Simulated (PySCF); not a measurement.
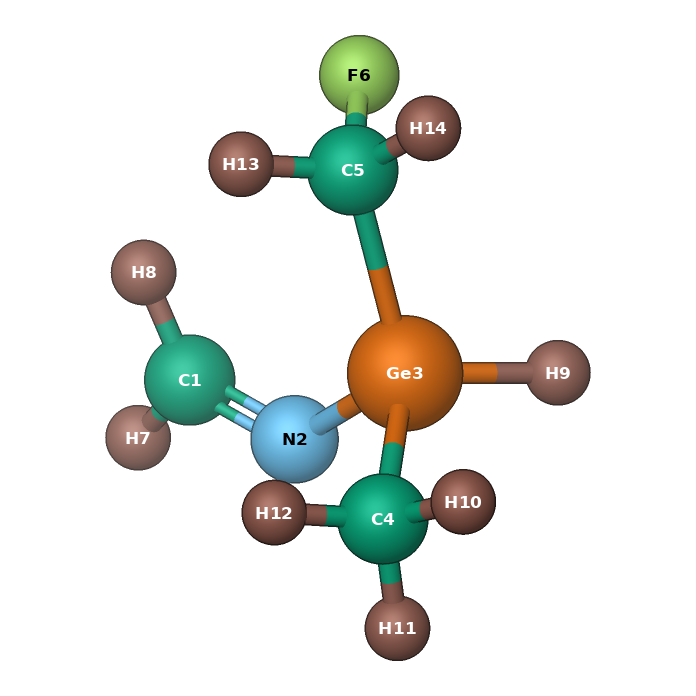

Computed geometry: GFN2-xTB optimisation. No frequency run is at hand to confirm it as a minimum. Level of theory: B3LYP/pcJ-1 (pcSseg-1 on Ge) indirect spin-spin coupling, non-relativistic, gas phase (PySCF 2.14.0). Isotopes: 13C, 19F, 1H, 15N.

Give the spin–spin coupling constants of these pairs, with the number of bonds between them: C1/N2, C5/F6, N2/C4, N2/H7, N2/C5, F6/H14, F6/H13, N2/H10, F6/H9.

| pair | bonds apart | J (Hz) |
| --- | --- | --- |
| C1, N2 | 1 | −7.6 |
| C5, F6 | 1 | −236.4 |
| N2, C4 | 2 | −3.0 |
| N2, H7 | 2 | −12.5 |
| N2, C5 | 2 | 0.9 |
| F6, H14 | 2 | 54.8 |
| F6, H13 | 2 | 55.2 |
| N2, H10 | 3 | −3.3 |
| F6, H9 | 3 | 1.5 |

Density functionals are unreliable for couplings to fluorine, so those rows may be far off.

The geometry is semi-empirical. Around Ge such bond lengths and angles can be off by a tenth of an ångström or more and by several degrees, and values that hang on the shape move with them.

The PySCF run behind this (14 atoms in its input) took 2.2 min on one thread of Arm Neoverse N1, with a peak memory of 1.1 GiB. The host was shared with other jobs.
